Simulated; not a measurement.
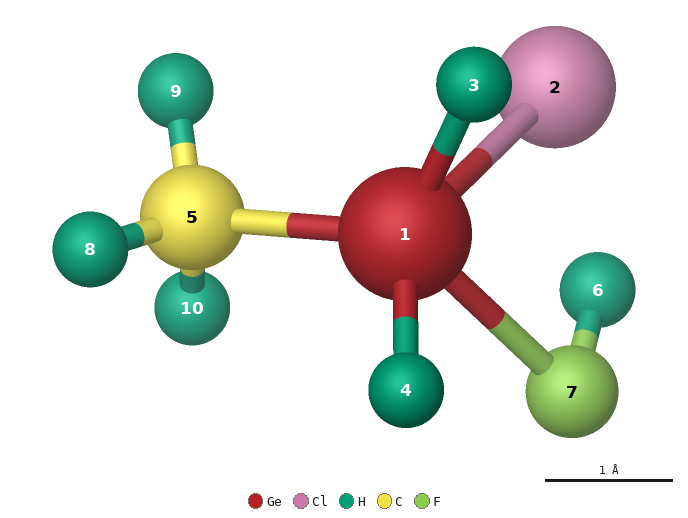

The view is orthographic, and the bar gives the scale. Computed geometry: PBE0-D4/def2-TZVP saddle-point search.

Reconstruct the coordinates (Å) as seen: x to the right, y up, z towards the viewer, origin at the mean of the atomic positions.

```xyz
10
CH6ClFGe
Ge   0.31   0.00   0.73
Cl   1.50   1.17  -1.26
H    0.86   1.19   1.52
H    0.32  -1.24   1.65
C   -1.38   0.13  -0.21
H    1.84  -0.44  -0.95
F    1.63  -1.25  -0.32
H   -2.19  -0.12   0.48
H   -1.51   1.14  -0.61
H   -1.38  -0.58  -1.03
```

The run behind this (10 atoms in its input) took 25 s of wall time on 8 threads of Arm Neoverse V1. The host was shared, and the program was a development build.
